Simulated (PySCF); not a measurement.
## C5H6Ge: NMR shielding calculation

System: C5H6Ge, SMILES C#[C][GeH2][C]#CC.
Method: GIAO WP04/pcSseg-1 NMR shielding, non-relativistic, gas phase (PySCF 2.14.0).

The geometry comes from this level: GFN2-xTB. It belongs to a series of runs on one base structure; here: WP04/pcSseg-1; conv 1e-11; level_shift 0.3. Figures and captions count atoms from 1; the log counts them from 0 in places.

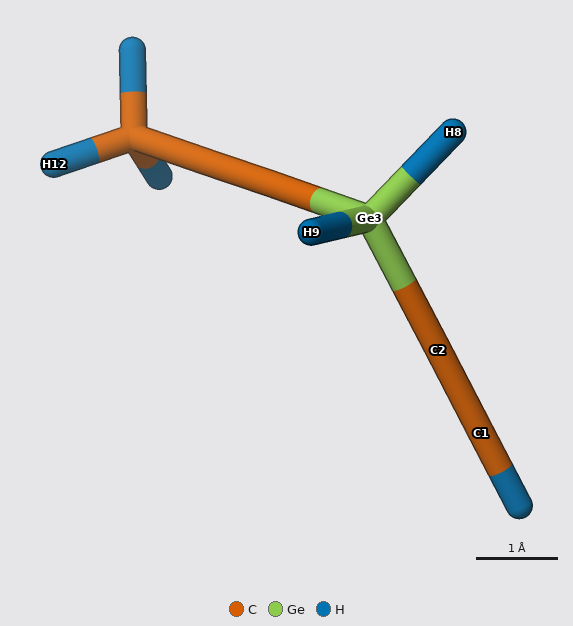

Figure 1. The input geometry (stick view, seen at a tilt; atoms are numbered from 1 in the order of the input). Sticks mark near contacts. Bond lengths as drawn: C–C 1.20 to 1.45 Å, C–Ge 1.89 to 1.90 Å, C–H 1.05 to 1.09 Å and Ge–H 1.50 Å.

### Input file
```
{"job": {"kind": "nmr", "xc": "WP04", "basis": "pcSseg-1", "pop": false, "scf": {"conv": 1e-11, "level_shift": 0.3}}, "charge": 0, "multiplicity": 1}
C     -3.240751    -1.324864     0.511343
C     -2.538367    -0.369758     0.309688
Ge    -1.414566     1.125091    -0.010453
C      0.373858     0.522624    -0.115757
C      1.509693     0.122328    -0.178624
C      2.873632    -0.352151    -0.250185
H     -3.858920    -2.158701     0.689868
H     -1.560344     2.093255     1.124641
H     -1.816316     1.767314    -1.303665
H      3.547096     0.378898     0.196915
H      2.965270    -1.294447     0.289696
H      3.160913    -0.510274    -1.289493
```

The first line tells a small driver script what to run in PySCF; the rest is the geometry in Å.

Hardware: 1 CPU thread, shared host.

Launched with:
```bash
OMP_NUM_THREADS=1 python <driver script> task.json out
```

### Output
```
final grid: 101312 points
cycle   1  E = -2286.7474091124  dE = -7.079e-02  |g| = 6.235e-01  |ddm| = 3.645e+00
cycle   2  E = -2286.8070815584  dE = -5.967e-02  |g| = 4.017e-01  |ddm| = 9.692e-01
cycle   3  E = -2286.8290724355  dE = -2.199e-02  |g| = 9.862e-02  |ddm| = 4.580e-01
cycle   4  E = -2286.8312941903  dE = -2.222e-03  |g| = 1.467e-02  |ddm| = 9.426e-02
cycle   5  E = -2286.8313519115  dE = -5.772e-05  |g| = 4.816e-03  |ddm| = 3.080e-02
cycle   6  E = -2286.8313589033  dE = -6.992e-06  |g| = 3.390e-03  |ddm| = 1.079e-02
cycle   7  E = -2286.8313617832  dE = -2.880e-06  |g| = 8.232e-04  |ddm| = 3.992e-03
cycle   8  E = -2286.8313620666  dE = -2.834e-07  |g| = 2.874e-04  |ddm| = 1.634e-03
cycle   9  E = -2286.8313621097  dE = -4.311e-08  |g| = 1.077e-04  |ddm| = 6.136e-04
cycle  10  E = -2286.8313621166  dE = -6.866e-09  |g| = 6.180e-05  |ddm| = 2.377e-04
cycle  11  E = -2286.8313621184  dE = -1.874e-09  |g| = 2.113e-05  |ddm| = 1.086e-04
cycle  12  E = -2286.8313621188  dE = -3.774e-10  |g| = 1.095e-05  |ddm| = 4.733e-05
cycle  13  E = -2286.8313621189  dE = -1.041e-10  |g| = 6.702e-06  |ddm| = 2.203e-05
cycle  14  E = -2286.8313621189  dE = -2.956e-11  |g| = 2.961e-06  |ddm| = 1.031e-05
cycle  15  E = -2286.8313621189  dE = -3.183e-12  |g| = 1.509e-06  |ddm| = 5.753e-06
level shift removed, Fock matrix diagonalised once more
converged SCF energy = -2286.8313621189

GIAO shielding tensors (ppm)
atom      isotropic    diamagn.    paramagn.     s11        s22        s33       span
  0 C       81.229     259.378    -178.149     -8.191     -5.630    257.507    265.698
  1 C       96.040     265.263    -169.222     -4.057      0.555    291.624    295.681
  2 Ge    1516.377    2759.239   -1242.862   1487.683   1510.665   1550.781     63.098
  3 C      100.118     264.859    -164.742     12.211     16.782    271.360    259.149
  4 C       69.715     270.483    -200.768    -31.564    -29.601    270.311    301.875
  5 C      167.017     254.171     -87.154    158.642    158.824    183.586     24.944
  6 H       30.477      34.241      -3.764     25.323     25.400     40.708     15.385
  7 H       27.976      28.272      -0.296     21.377     23.205     39.346     17.969
  8 H       27.979      28.261      -0.281     21.372     23.205     39.362     17.990
  9 H       29.977      27.298       2.679     25.280     28.318     36.332     11.052
 10 H       29.924      30.643      -0.719     25.201     28.514     36.059     10.858
 11 H       29.970      28.583       1.387     25.288     28.352     36.269     10.981
```

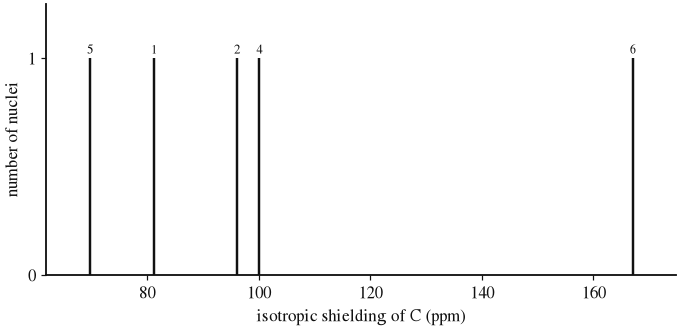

Figure 2. Isotropic shieldings of the carbon nuclei in this fixed geometry, labelled by atom number; shielding grows to the right, so chemical shift grows to the left. The least shielded is C5 (69.7 ppm), the most shielded C6 (167.0 ppm).

### Summary

```tsv
quantity	value
outcome	converged
total energy	−2286.831362 hartree
HOMO	−8.72 eV
LUMO	−1.80 eV
dipole moment	1.13 D
isotropic shielding, C	69.7 to 167.0 ppm
isotropic shielding, Ge	1516.4 ppm
isotropic shielding, H	28.0 to 30.5 ppm
wall time	13 s
peak memory	0.72 GiB
```

Settings chosen away from the usual ones: WP04/pcSseg-1; conv 1e-11; level_shift 0.3. Spin–orbit coupling is left out, which matters for the heavy atoms.

Hardware used: one thread of Arm Neoverse V2. The machine was shared with other jobs.
